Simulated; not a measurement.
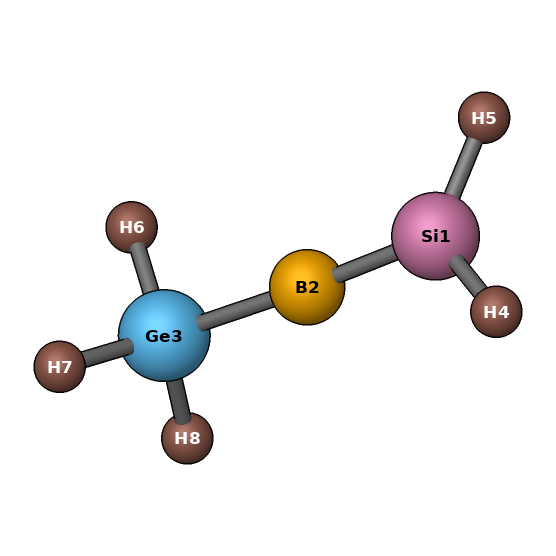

The questions are on Mulliken charges. The geometry was computed by an optimisation with PBE0-D4/def2-TZVP. No frequency run is at hand to confirm it as a minimum. Method: RKS PBE0-D4/def2-TZVP.

List the Mulliken charges.

| atom | value (e) |
| --- | --- |
| Si1 | −0.14 |
| B2 | 0.10 |
| Ge3 | −0.06 |
| H4 | 0.03 |
| H5 | 0.03 |
| H6 | 0.02 |
| H7 | 0.02 |
| H8 | 0.02 |

Mulliken values depend strongly on the basis set and can even reverse the polarity of a bond.

The PBE0-D4/def2-TZVP relaxation behind this (8 atoms in its input) took 30 s (wall time) on 2 threads of Arm Neoverse V2. The host was shared with other jobs. The program was a development build.
